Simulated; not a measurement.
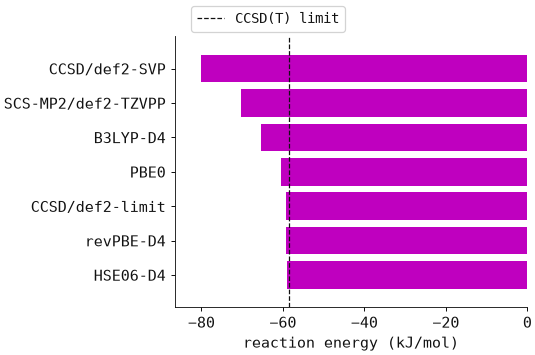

Electronic reaction energy of CH₆GaNO ([CH3][Ga]([NH2])[OH]) + H₂O (O) → GaNH₄O₂ ([NH2][Ga]([OH])[OH]) + CH₄ (C) (SMILES in brackets) at several levels (functionals in def2-TZVPP unless a basis is named), isolated molecules at PBE0-D4 triple-zeta geometries, minima by their frequencies, no zero-point or thermal terms. The line is frozen-core CCSD(T) at the basis limit (MP2 extrapolated from triple and quadruple zeta, plus CCSD(T) less MP2 in a smaller set). No dispersion term is added to PBE0. The distance of CCSD/def2-SVP and SCS-MP2/def2-TZVPP to the limit includes basis error. The limit lies 6.8 kJ/mol from CCSD(T)/def2-TZVPP, so the line itself is uncertain by a part of that.

Q: What do zero-point energy and temperature add?

A: Zero-point change 3.1 kJ/mol; at 298.15 K and 1 bar the CCSD(T) limit plus thermal terms gives an enthalpy of reaction of −57.6 and a free energy of −49.5 kJ/mol (harmonic PBE0-D4 modes, ideal gas).

Q: Which level comes closest to the line (CCSD(T) limit), and which misses most?

A: Closest HSE06-D4 (−58.9 kJ/mol), against −58.5 kJ/mol; farthest CCSD/def2-SVP (−80.2 kJ/mol).

Caveats: no scalar relativity up to krypton; outer-core shells are correlated without core-valence functions, which makes the correlated values less sure.
